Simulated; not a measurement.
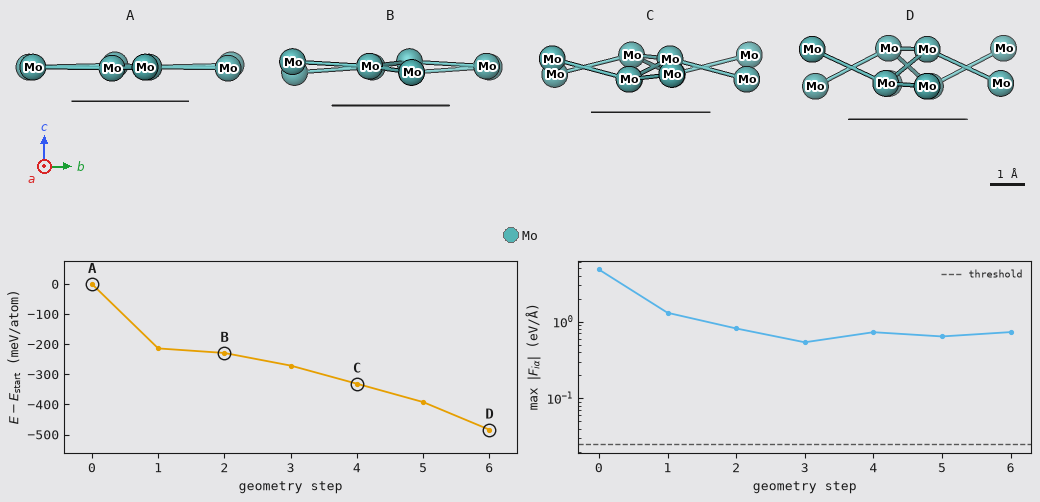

Frames of a relaxation of a free-standing layer of Mo (a generated structure, set up in P1) (coarse preliminary run), marked on the history of the run. A ball-and-stick model of the cell of the calculation, outlined in the plane, without the vacuum, seen along the a axis.

Level of theory: DFT PBE, scalar-relativistic, plane waves, PAW. Set-up: plane-wave cutoff 420 eV; k-point mesh 6 × 6 × 1; occupations gaussian; smearing width 0.2 eV; no spin polarisation; cell and atoms relaxed; force threshold 0.025 eV/Å; at most 60 steps.

> What happens along the run?

The run failed before the relaxation converged. The atom that moves furthest relative to the cell and the layer's centre is a Mo atom (0.63 Å at 22° to the normal (−c side)). In the plane the drawn cell goes a 7.870 → 7.459 Å (−5.2 %), b 4.047 → 3.989 Å (−1.4 %). Some distances before and after: Mo–Mo 2.146 → 2.433 Å, Mo–Mo 2.102 → 2.317 Å, Mo–Mo 2.189 → 2.399 Å, Mo–Mo 2.603 → 2.503 Å. Among the angles between lasting bonds that change: Mo–Mo–Mo 129.7° → 110.3°, Mo–Mo–Mo 126.5° → 107.4°, Mo–Mo–Mo 123.7° → 110.4°. Over 6 geometry steps the energy falls by 484 meV per atom. Largest force component: 4.8 eV/Å at the start, 0.73 eV/Å at the end. From step 0 to 2: a Mo atom moves most (0.24 Å), energy −229 meV per atom. From step 2 to 4: a Mo atom moves most (0.40 Å), energy −102 meV per atom. From step 4 to 6: a Mo atom moves most (0.37 Å), energy −153 meV per atom.

```csv
step,"E − E(0), meV/atom","largest force component, eV/Å"
0,0.00,4.7950
1,-213.76,1.3040
2,-228.87,0.8139
3,-270.81,0.5368
4,-330.99,0.7270
5,-391.92,0.6399
6,-483.63,0.7293
```

Cost: the PBE cell relaxation behind this (4 atoms in its input) lasted 3.3 min of wall time on one thread of Intel Xeon 6975P-C (Granite Rapids), with a peak memory of 0.92 GiB. The command was `dft run input.yaml --threads 1 --pin off --max-ram 2048MiB --backend cpu --events-out ev --progress --plain --runs-dir out`. The host was shared with other jobs. The program was a development build.
